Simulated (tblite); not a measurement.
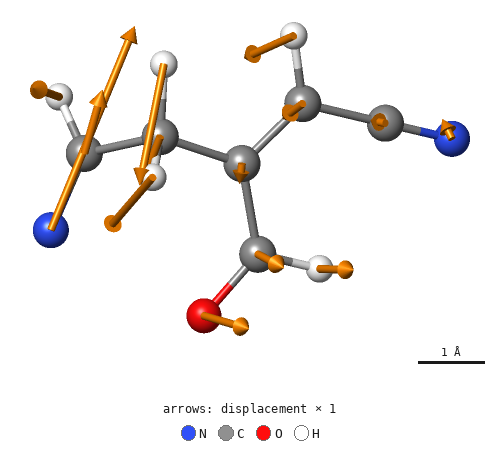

This is a relaxation of C6H5N2O (multiplicity 2). The starting structure is drawn; orange arrows show the displacements, at their true length. The two geometries are superimposed by the best rigid fit.

A ball-and-stick model, seen at a tilt.

These are results of GFN2-xTB geometry optimisation, gas phase (tblite), not measurements. 

Question: Describe the change and its energy.

Answer: An N atom moves most after the best rigid fit: 3.36 Å. By element the largest moves are N 3.36 Å, H 2.03 Å, O 1.31 Å, C 1.03 Å. Among the contacts that change: C–N 1.281 → 1.223 Å, C–O 1.248 → 1.201 Å, C–C 1.440 → 1.398 Å, C–C 1.312 → 1.341 Å. Among the angles between lasting bonds that change: N–C–C 122.2° → 129.1°, C–C–C 107.7° → 114.2°, C–C–C 122.4° → 116.3°. Among other motions, groups turn about C–C by about 120°, C–C by about 80°. After 215 geometry steps the energy has fallen by 0.739 eV. The run took 1.1 s on 1 thread of Arm Neoverse V2 (shared host).
